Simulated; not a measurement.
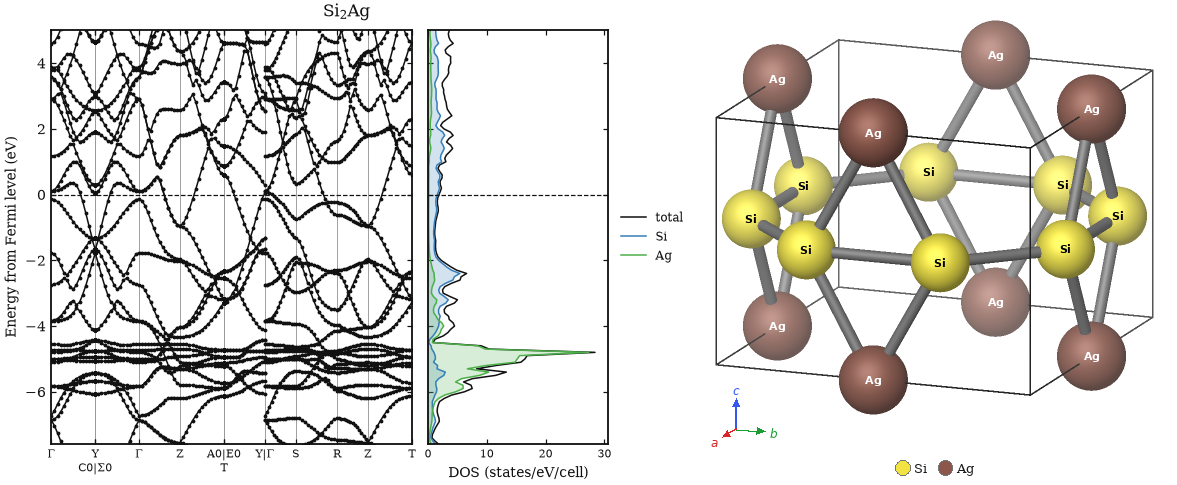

Band structure and density of states, beside the structure. Energies are counted from the Fermi level. The partial curves are projected on Löwdin-orthogonalised atomic shells; they sum to less than the total at higher energies, where shells without a projector contribute.

Calculation on Si2Ag, space group Cmmm (No. 65), 6 atoms in the cell.

DFT PBE, scalar-relativistic, plane waves, PAW, no spin polarisation, 8×8×8 k mesh, 420 eV cutoff, Gaussian smearing of 0.1 eV.

> Metal, semiconductor or insulator?

A metal: 2 bands cross the Fermi level along this path.

> Which levels at R lie nearest to the Fermi level?

At R the nearest levels lie 0.24 eV below and 0.98 eV above the Fermi level.

The structure is an invented one, so it need not be a known or stable phase. The starting guess was a poor one.

Run time: the PBE single point behind this (6 atoms in its input) took 2.5 min on one thread of Arm Neoverse V1, with a peak memory of 0.92 GiB. The host was shared with other jobs. The program was a development build.
